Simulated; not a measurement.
Geometry relaxation of Zr₅Ti₃ (part 1 of 3)

The run: geometry relaxation of Zr₅Ti₃ (disordered cell, 24 atoms in the cell). Method and program: DFT PBE, scalar-relativistic, plane waves, PAW.

The run did not end well. It belongs to a series of runs on one base structure; here: the quenched liquid. Figures and captions count atoms from 1; the log counts them from 0 in places.

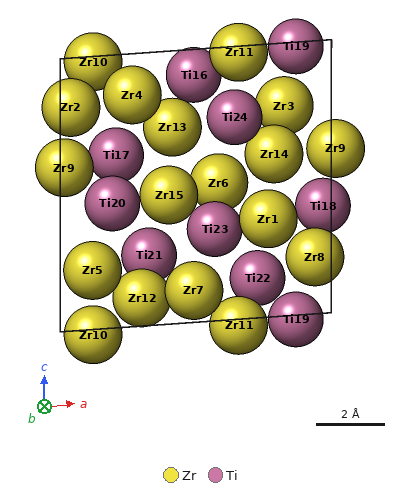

**Figure 1.** The starting structure (spheres-only view of the cell of the calculation, along the b axis; atoms are numbered from 1 in the order of the input).

**Input file**
```yaml
crystal:
  lattice:
    - [8.08835, -0.071744, 0.286035]
    - [-0.071744, 7.893933, -0.006835]
    - [0.286035, -0.006835, 8.119792]
  atoms:
    - { symbol: Zr, position: [0.7673936582, 0.1268605505, 0.3603370817] }
    - { symbol: Zr, position: [0.0397869317, 0.4566485249, 0.8190462714] }
    - { symbol: Zr, position: [0.8259046279, 0.8025874893, 0.7708428337] }
    - { symbol: Zr, position: [0.2660780366, 0.115689227, 0.8490959226] }
    - { symbol: Zr, position: [0.1194642589, 0.0879154099, 0.2167169342] }
    - { symbol: Zr, position: [0.5849881314, 0.8159817996, 0.5053868115] }
    - { symbol: Zr, position: [0.4931098464, 0.0734358828, 0.1169403337] }
    - { symbol: Zr, position: [0.9392177054, 0.4490971029, 0.2086355024] }
    - { symbol: Zr, position: [0.0154537809, 0.1201071724, 0.6002976863] }
    - { symbol: Zr, position: [0.1212897117, 0.776795201, 0.9810115902] }
    - { symbol: Zr, position: [0.6576649433, 0.4210666517, 0.977697425] }
    - { symbol: Zr, position: [0.3008894086, 0.4246936884, 0.1032345188] }
    - { symbol: Zr, position: [0.4137915899, 0.4789289343, 0.7207250983] }
    - { symbol: Zr, position: [0.7880205336, 0.4233999207, 0.5963933125] }
    - { symbol: Zr, position: [0.4006357791, 0.1523813883, 0.4731293057] }
    - { symbol: Ti, position: [0.4921588381, 0.7666319458, 0.9065955821] }
    - { symbol: Ti, position: [0.2061955467, 0.784211911, 0.6323524438] }
    - { symbol: Ti, position: [0.9685986087, 0.7792272453, 0.3943646997] }
    - { symbol: Ti, position: [0.8686806629, 0.1417083536, 0.9846373457] }
    - { symbol: Ti, position: [0.1923070564, 0.4594151494, 0.456725462] }
    - { symbol: Ti, position: [0.3278062926, 0.772775275, 0.2573746915] }
    - { symbol: Ti, position: [0.7274344602, 0.7668574324, 0.1461364584] }
    - { symbol: Ti, position: [0.5693520556, 0.4801881507, 0.3365898297] }
    - { symbol: Ti, position: [0.6428595432, 0.1074228002, 0.7410264285] }
  symmetry: { detect: false }
basis:
  ecutwfc: 420
kpoints:
  mp_grid: { grid: [2, 2, 2], shift: [0.5, 0.5, 0.5] }
hamiltonian:
  xc: pbe
scf:
  occupations: { method: gaussian, width: 0.1 }
  lower_state_search: "off"
output:
  forces: true
  stress: true
  eigenvalues: true
relax:
  adjacent_minimum: "off"
  f_tol: 0.04
  max_steps: 70
  cell: { stress_tol: 0.3 }
```

Hardware: 2 threads of Arm Neoverse V1, 24 GiB of memory available, shared host.

Launched with:
```bash
dft run input.yaml --threads 2 --pin off --max-ram 5120MiB --backend cpu --events-out ev --progress --plain --runs-dir out
```

**What the program printed**
```
Engine: dft, aarch64-unknown-linux-gnu
Pseudopotentials: kind: paw
Pseudopotential: Zr, paw, valence charge 12, recommended cutoff 420 eV (normal), Zr.paw
Pseudopotential: Ti, paw, valence charge 12, recommended cutoff 420 eV (normal), Ti.paw
Functional definition: PBE
  parameter kappa = 0.804
  parameter beta = 0.06672455060314922
  exchange = pbe_x(kappa = kappa, mu = beta*pi^2/3)
  correlation = pbe_c(beta = beta)
Crystal: 24 atoms, lattice volume = 517.752 Å³
Basis set: ecut = 420 eV, 10121 PW (Γ), exchange–correlation on 120×108×120 points (8 copies of the dense FFT grid, shifted against one another)
Bands: 173, of which v1, the nominal top of the filled ones, is band 144 counted from 1 (143 counted from 0)
Symmetry: 1 space group operations
k-points: 4 of 8 (time reversal used)
Non-local potential: Zr, projectors of the file, l = 0: 3, l = 1: 2, l = 2: 2, l = 3: 2
Non-local potential: Ti, projectors of the file, l = 0: 3, l = 1: 2, l = 2: 3, l = 3: 1
PAW form: soft (Blöchl's): semilocal exchange-correlation on the pseudo side does not see the compensation charge
PAW one-centre angular grid: Zr, 590 points (default); XC on 64 Gauss nodes
PAW one-centre angular grid: Ti, 590 points (default); XC on 64 Gauss nodes
Initial density: superposition of atomic densities (neutral atoms: chi_scale 0, normalization atom), corrected by the library's trained network
Initial wavefunctions: pseudopotential atomic-orbital guess
Functional: x = pbe(κ = 0.804, μ = 0.2195149727645171), c = pbe(β = 0.06672455060314922)
SCF iter   1: F=—  HF=-85251.050502 eV  |F-HF|=—  |Δ(HF+E_count)|=         —  Δρ=6.21e-3  dr2=5.69e-1  ethr=1.77e-3  ⟨swp⟩=6.8  Hψ=2819  notcnv=0
preconditioner: auto → Kerker (q_TF=auto, 2.474 Å⁻¹)  [metal: Δε(μ)=0.026 eV  Ē_g=2.297 eV  σ=0.100 eV  W_gap=0.14  n_scr=132 (ndim 8)  ℏωp=16.0 eV  f_vac=0.000  D(μ)=38.11/eV (n_scr^D=436)]
SCF iter   2: F=—  HF=-85251.054268 eV  |F-HF|=—  |Δ(HF+E_count)|=   3.77e-3  Δρ=2.87e-3  dr2=9.63e-2  ethr=1.97e-4  ⟨swp⟩=1.0  Hψ=796  notcnv=0
SCF iter   3: F=—  HF=-85251.050477 eV  |F-HF|=—  |Δ(HF+E_count)|=   3.79e-3  Δρ=7.24e-4  dr2=2.90e-3  ethr=3.34e-5  ⟨swp⟩=2.0  Hψ=721  notcnv=0
SCF iter   4: F=—  HF=-85251.050270 eV  |F-HF|=—  |Δ(HF+E_count)|=   2.07e-4  Δρ=1.99e-4  dr2=2.79e-4  ethr=1.01e-6  ⟨swp⟩=2.0  Hψ=984  notcnv=0
SCF iter   5: F=—  HF=-85251.050248 eV  |F-HF|=—  |Δ(HF+E_count)|=   2.19e-5  Δρ=4.57e-5  dr2=1.21e-5  ethr=9.70e-8  ⟨swp⟩=2.0  Hψ=1181  notcnv=0
SCF iter   6: F=—  HF=-85251.051232 eV  |F-HF|=—  |Δ(HF+E_count)|=   9.84e-4  Δρ=1.29e-5  dr2=1.42e-6  ethr=4.19e-9  ⟨swp⟩=2.0  Hψ=912  notcnv=0
SCF iter   7: F=-85251.051232 eV  HF=-85251.051232 eV  |F-HF|=3.24e-8  |Δ(HF+E_count)|=   5.00e-8  Δρ=3.38e-6  dr2=7.53e-8  ethr=3.47e-11  ⟨swp⟩=9.0  Hψ=2886  notcnv=0
SCF 1 converged in 7 iterations: F = -85251.051232 eV  dr2 = 7.53e-8
  greatest PAW one-centre occupation: 0.999 electrons in one spin orbital (limit 2), on the Ti atom at site 23 (counted from 0), in its partial waves of l = 0
relax step   1: F+E_penalty+E_count = -85251.05123230 eV  Δ(F+E_penalty+E_count) = +0.000e0 eV  max|allowed force component| = 8.150e-1 eV/Å  Δτ_max = 0.0000 Å  P = -1.698 GPa  Ω = 517.752 Å³  (7 SCF iters, dr2 threshold 1.00e-7 eV, accepted)
Crystal: 24 atoms, lattice volume = 493.076 Å³
Basis set: ecut = 420 eV, 9645 PW (Γ), exchange–correlation on 120×108×120 points (8 copies of the dense FFT grid, shifted against one another)
Initial density: handed on by an earlier stage of this run
Initial wavefunctions: those handed on with the density
iter 1 solved again at ethr=2.44e-3 eV; its pass at ethr=3.10e-3 eV (dr2=7.03e0 eV) is discarded
SCF iter   1: F=—  HF=-85252.656294 eV  |F-HF|=—  |Δ(HF+E_count)|=         —  Δρ=1.79e-2  dr2=7.04e0  ethr=2.44e-3  ⟨swp⟩=1.0  Hψ=3414  notcnv=0
preconditioner: auto → Kerker (q_TF=auto, 2.494 Å⁻¹)  [metal: Δε(μ)=0.017 eV  Ē_g=2.403 eV  σ=0.100 eV  W_gap=0.09  n_scr=124 (ndim 8)  ℏωp=16.4 eV  f_vac=0.000  D(μ)=37.38/eV (n_scr^D=426)]
SCF iter   2: F=—  HF=-85252.194861 eV  |F-HF|=—  |Δ(HF+E_count)|=   4.61e-1  Δρ=8.18e-3  dr2=1.45e0  ethr=2.44e-3  ⟨swp⟩=1.0  Hψ=692  notcnv=0
SCF iter   3: F=—  HF=-85252.045879 eV  |F-HF|=—  |Δ(HF+E_count)|=   1.49e-1  Δρ=1.62e-3  dr2=2.45e-2  ethr=5.05e-4  ⟨swp⟩=2.0  Hψ=847  notcnv=0
SCF iter   4: F=—  HF=-85252.044543 eV  |F-HF|=—  |Δ(HF+E_count)|=   1.34e-3  Δρ=3.21e-4  dr2=7.66e-4  ethr=8.52e-6  ⟨swp⟩=2.0  Hψ=888  notcnv=0
SCF iter   5: F=—  HF=-85252.045344 eV  |F-HF|=—  |Δ(HF+E_count)|=   8.01e-4  Δρ=1.00e-4  dr2=6.08e-5  ethr=2.66e-7  ⟨swp⟩=2.0  Hψ=775  notcnv=0
SCF iter   6: F=—  HF=-85252.045337 eV  |F-HF|=—  |Δ(HF+E_count)|=   6.77e-6  Δρ=2.16e-5  dr2=3.29e-6  ethr=2.11e-8  ⟨swp⟩=2.0  Hψ=831  notcnv=0
SCF iter   7: F=-85252.045337 eV  HF=-85252.045337 eV  |F-HF|=1.75e-7  |Δ(HF+E_count)|=   2.52e-7  Δρ=5.87e-6  dr2=2.50e-7  ethr=8.33e-10  ⟨swp⟩=7.2  Hψ=2544  notcnv=0
SCF 2 converged in 7 iterations: F = -85252.045337 eV  dr2 = 2.50e-7
[... from here on the iterations of each SCF are left out, up to the last one ...]
relax step   2: F+E_penalty+E_count = -85252.04533680 eV  Δ(F+E_penalty+E_count) = -9.941e-1 eV  max|allowed force component| = 3.879e-1 eV/Å  Δτ_max = 0.1996 Å  P = +2.274 GPa  Ω = 493.076 Å³  energy of the carried Pulay correction = +2.589e-3 eV  (7 SCF iters, dr2 threshold 2.40e-6 eV, accepted)
Crystal: 24 atoms, lattice volume = 505.982 Å³
Basis set: ecut = 420 eV, 9893 PW (Γ), exchange–correlation on 120×108×120 points (8 copies of the dense FFT grid, shifted against one another)
preconditioner: auto → Kerker (q_TF=auto, 2.484 Å⁻¹)  [metal: Δε(μ)=0.030 eV  Ē_g=2.334 eV  σ=0.100 eV  W_gap=0.17  n_scr=130 (ndim 8)  ℏωp=16.2 eV  f_vac=0.000  D(μ)=41.59/eV (n_scr^D=480)]
SCF 3 converged in 6 iterations: F = -85252.421486 eV  dr2 = 1.13e-6
relax step   3: F+E_penalty+E_count = -85252.42148643 eV  Δ(F+E_penalty+E_count) = -3.761e-1 eV  max|allowed force component| = 1.983e-1 eV/Å  Δτ_max = 0.2000 Å  P = -0.397 GPa  Ω = 505.982 Å³  energy of the carried Pulay correction = +1.220e-3 eV  (6 SCF iters, dr2 threshold 2.40e-6 eV, accepted)
Crystal: 24 atoms, lattice volume = 505.061 Å³
Basis set: ecut = 420 eV, 9861 PW (Γ), exchange–correlation on 120×108×120 points (8 copies of the dense FFT grid, shifted against one another)
preconditioner: auto → Kerker (q_TF=auto, 2.484 Å⁻¹)  [metal: Δε(μ)=0.036 eV  Ē_g=2.354 eV  σ=0.100 eV  W_gap=0.20  n_scr=132 (ndim 8)  ℏωp=16.2 eV  f_vac=0.000  D(μ)=36.67/eV (n_scr^D=406)]
SCF 4 converged in 6 iterations: F = -85252.498428 eV  dr2 = 6.53e-7
relax step   4: F+E_penalty+E_count = -85252.49842771 eV  Δ(F+E_penalty+E_count) = -7.694e-2 eV  max|allowed force component| = 2.567e-1 eV/Å  Δτ_max = 0.2000 Å  P = -0.017 GPa  Ω = 505.061 Å³  energy of the carried Pulay correction = +1.316e-3 eV  (6 SCF iters, dr2 threshold 2.40e-6 eV, accepted)
Crystal: 24 atoms, lattice volume = 503.921 Å³
Basis set: ecut = 420 eV, 9855 PW (Γ), exchange–correlation on 120×108×120 points (8 copies of the dense FFT grid, shifted against one another)
preconditioner: auto → Kerker (q_TF=auto, 2.485 Å⁻¹)  [metal: Δε(μ)=0.037 eV  Ē_g=2.360 eV  σ=0.100 eV  W_gap=0.21  n_scr=132 (ndim 8)  ℏωp=16.2 eV  f_vac=0.000  D(μ)=36.20/eV (n_scr^D=398)]
SCF 5 converged in 6 iterations: F = -85252.550718 eV  dr2 = 8.75e-8
relax step   5: F+E_penalty+E_count = -85252.55071807 eV  Δ(F+E_penalty+E_count) = -5.229e-2 eV  max|allowed force component| = 1.420e-1 eV/Å  Δτ_max = 0.0607 Å  P = +0.164 GPa  Ω = 503.921 Å³  energy of the carried Pulay correction = +1.436e-3 eV  (6 SCF iters, dr2 threshold 2.40e-6 eV, accepted)
Crystal: 24 atoms, lattice volume = 506.145 Å³
Basis set: ecut = 420 eV, 9917 PW (Γ), exchange–correlation on 120×108×120 points (8 copies of the dense FFT grid, shifted against one another)
preconditioner: auto → Kerker (q_TF=auto, 2.484 Å⁻¹)  [metal: Δε(μ)=0.018 eV  Ē_g=2.362 eV  σ=0.100 eV  W_gap=0.10  n_scr=130 (ndim 8)  ℏωp=16.2 eV  f_vac=0.000  D(μ)=38.16/eV (n_scr^D=432)]
SCF 6 converged in 6 iterations: F = -85252.650236 eV  dr2 = 7.60e-7
relax step   6: F+E_penalty+E_count = -85252.65023568 eV  Δ(F+E_penalty+E_count) = -9.952e-2 eV  max|allowed force component| = 3.147e-1 eV/Å  Δτ_max = 0.2000 Å  P = -0.082 GPa  Ω = 506.145 Å³  energy of the carried Pulay correction = +1.202e-3 eV  (6 SCF iters, dr2 threshold 1.26e-6 eV, accepted)
Crystal: 24 atoms, lattice volume = 505.566 Å³
Basis set: ecut = 420 eV, 9891 PW (Γ), exchange–correlation on 120×108×120 points (8 copies of the dense FFT grid, shifted against one another)
preconditioner: auto → Kerker (q_TF=auto, 2.484 Å⁻¹)  [metal: Δε(μ)=0.009 eV  Ē_g=2.378 eV  σ=0.100 eV  W_gap=0.05  n_scr=130 (ndim 8)  ℏωp=16.2 eV  f_vac=0.000  D(μ)=36.70/eV (n_scr^D=406)]
SCF 7 converged in 6 iterations: F = -85252.647622 eV  dr2 = 1.02e-6
relax step   7: F+E_penalty+E_count = -85252.64762177 eV  Δ(F+E_penalty+E_count) = +2.614e-3 eV  max|allowed force component| = 5.083e-1 eV/Å  Δτ_max = 0.1925 Å  P = +0.139 GPa  Ω = 505.566 Å³  energy of the carried Pulay correction = +1.263e-3 eV  (6 SCF iters, dr2 threshold 2.40e-6 eV, rejected (line search))
Crystal: 24 atoms, lattice volume = 505.898 Å³
Basis set: ecut = 420 eV, 9905 PW (Γ), exchange–correlation on 120×108×120 points (8 copies of the dense FFT grid, shifted against one another)
preconditioner: auto → Kerker (q_TF=auto, 2.484 Å⁻¹)  [metal: Δε(μ)=0.011 eV  Ē_g=2.365 eV  σ=0.100 eV  W_gap=0.06  n_scr=132 (ndim 8)  ℏωp=16.2 eV  f_vac=0.000  D(μ)=37.50/eV (n_scr^D=416)]
SCF 8 converged in 8 iterations: F = -85252.761637 eV  dr2 = 2.60e-9
relax step   8: F+E_penalty+E_count = -85252.76163715 eV  Δ(F+E_penalty+E_count) = -1.114e-1 eV  max|allowed force component| = 1.110e-1 eV/Å  Δτ_max = 0.0921 Å  P = -0.167 GPa  Ω = 505.898 Å³  energy of the carried Pulay correction = +1.228e-3 eV  (8 SCF iters, accepted)
Crystal: 24 atoms, lattice volume = 503.900 Å³
preconditioner: auto → Kerker (q_TF=auto, 2.485 Å⁻¹)  [metal: Δε(μ)=0.031 eV  Ē_g=2.373 eV  σ=0.100 eV  W_gap=0.17  n_scr=130 (ndim 8)  ℏωp=16.2 eV  f_vac=0.000  D(μ)=35.40/eV (n_scr^D=382)]
SCF 9 converged in 6 iterations: F = -85252.812052 eV  dr2 = 2.56e-7
relax step   9: F+E_penalty+E_count = -85252.81205206 eV  Δ(F+E_penalty+E_count) = -5.041e-2 eV  max|allowed force component| = 1.301e-1 eV/Å  Δτ_max = 0.0990 Å  P = +0.209 GPa  Ω = 503.900 Å³  energy of the carried Pulay correction = +1.438e-3 eV  (6 SCF iters, dr2 threshold 7.70e-7 eV, accepted)
Crystal: 24 atoms, lattice volume = 505.112 Å³
Basis set: ecut = 420 eV, 9889 PW (Γ), exchange–correlation on 120×108×120 points (8 copies of the dense FFT grid, shifted against one another)
preconditioner: auto → Kerker (q_TF=auto, 2.484 Å⁻¹)  [metal: Δε(μ)=0.043 eV  Ē_g=2.366 eV  σ=0.100 eV  W_gap=0.24  n_scr=126 (ndim 8)  ℏωp=16.2 eV  f_vac=0.000  D(μ)=36.52/eV (n_scr^D=406)]
SCF 10 converged in 6 iterations: F = -85252.829782 eV  dr2 = 4.10e-7
relax step  10: F+E_penalty+E_count = -85252.82978243 eV  Δ(F+E_penalty+E_count) = -1.773e-2 eV  max|allowed force component| = 2.118e-1 eV/Å  Δτ_max = 0.1500 Å  P = -0.111 GPa  Ω = 505.112 Å³  energy of the carried Pulay correction = +1.311e-3 eV  (6 SCF iters, dr2 threshold 1.06e-6 eV, accepted)
Crystal: 24 atoms, lattice volume = 504.448 Å³
Basis set: ecut = 420 eV, 9877 PW (Γ), exchange–correlation on 120×108×120 points (8 copies of the dense FFT grid, shifted against one another)
preconditioner: auto → Kerker (q_TF=auto, 2.485 Å⁻¹)  [metal: Δε(μ)=0.046 eV  Ē_g=2.365 eV  σ=0.100 eV  W_gap=0.26  n_scr=126 (ndim 8)  ℏωp=16.2 eV  f_vac=0.000  D(μ)=35.44/eV (n_scr^D=388)]
SCF 11 converged in 6 iterations: F = -85252.858031 eV  dr2 = 1.18e-7
relax step  11: F+E_penalty+E_count = -85252.85803073 eV  Δ(F+E_penalty+E_count) = -2.825e-2 eV  max|allowed force component| = 7.118e-2 eV/Å  Δτ_max = 0.0508 Å  P = -0.007 GPa  Ω = 504.448 Å³  energy of the carried Pulay correction = +1.381e-3 eV  (6 SCF iters, dr2 threshold 2.40e-6 eV, accepted)
Crystal: 24 atoms, lattice volume = 504.095 Å³
preconditioner: auto → Kerker (q_TF=auto, 2.485 Å⁻¹)  [metal: Δε(μ)=0.025 eV  Ē_g=2.367 eV  σ=0.100 eV  W_gap=0.14  n_scr=128 (ndim 8)  ℏωp=16.2 eV  f_vac=0.000  D(μ)=35.79/eV (n_scr^D=390)]
SCF 12 converged in 6 iterations: F = -85252.852181 eV  dr2 = 1.67e-7
relax step  12: F+E_penalty+E_count = -85252.85218062 eV  Δ(F+E_penalty+E_count) = +5.850e-3 eV  max|allowed force component| = 1.560e-1 eV/Å  Δτ_max = 0.1340 Å  P = +0.103 GPa  Ω = 504.095 Å³  energy of the carried Pulay correction = +1.418e-3 eV  (6 SCF iters, dr2 threshold 3.17e-7 eV, rejected (line search))
```

Timing: the PBE cell relaxation behind this (24 atoms in its input) was stopped at its time limit after 13 min of wall time on 2 threads of Arm Neoverse V1. The machine was shared, and the program was a development build.
